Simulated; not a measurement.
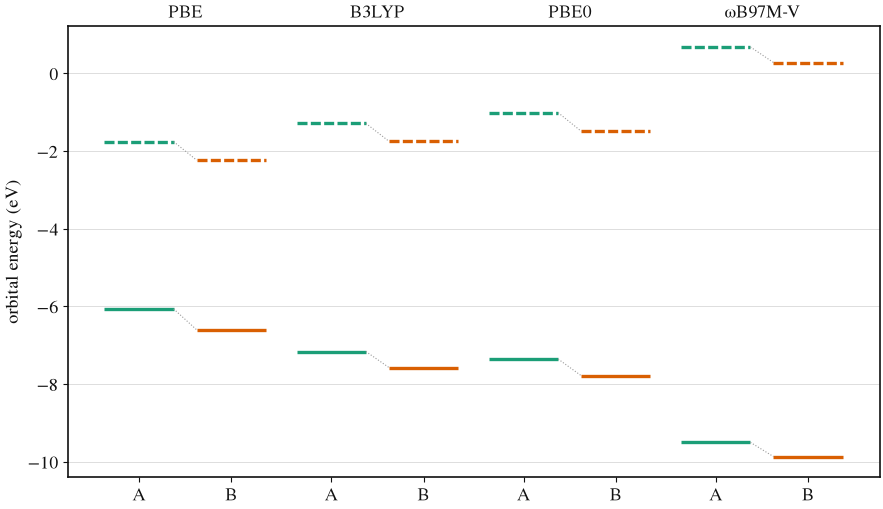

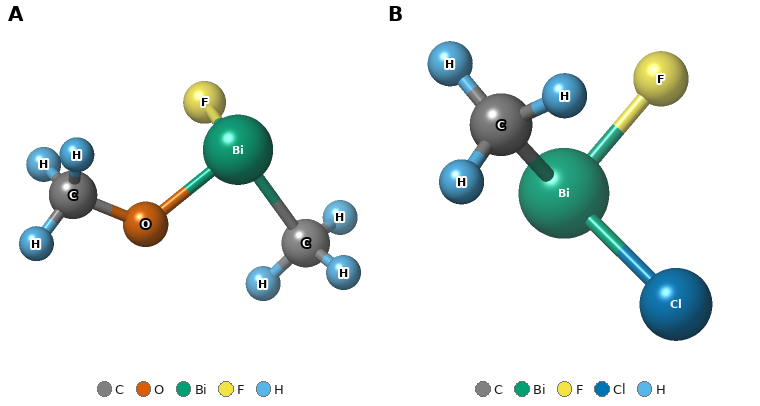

One change: A, C₂H₆BiFO (SMILES C[O][Bi]([CH3])[F]), becomes B, CH₃BiClF (SMILES [CH3][Bi]([F])[Cl]). CH₃O (bound through O) on Bi is replaced by Cl. HOMO (solid) and LUMO (dashed) computed in def2-TZVPP at PBE0-D4/def2-TZVP geometries, both minima by their frequencies, gas phase. Empty levels above zero depend strongly on the basis.

Q: What does the change do to HOMO and LUMO?

A: PBE: the HOMO falls by 0.54 eV, the LUMO falls by 0.48 eV, and the separation goes from 4.31 to 4.37 eV. B3LYP: the HOMO falls by 0.41 eV, the LUMO falls by 0.46 eV, and the separation goes from 5.87 to 5.83 eV. PBE0: the HOMO falls by 0.43 eV, the LUMO falls by 0.48 eV, and the separation goes from 6.34 to 6.29 eV. ωB97M-V: the HOMO falls by 0.37 eV, the LUMO falls by 0.40 eV, and the separation goes from 10.18 to 10.15 eV.

Q: Do the functionals agree on the effect?

A: They agree on the direction for both levels; the HOMO shift lies between −0.54 and −0.37 eV and the LUMO shift between −0.48 and −0.40 eV, while the separations themselves differ by up to 5.9 eV between functionals.

Note: core potentials past krypton; spin-orbit coupling is left out, and with Bi it can shift these values; one conformer of each flexible molecule.
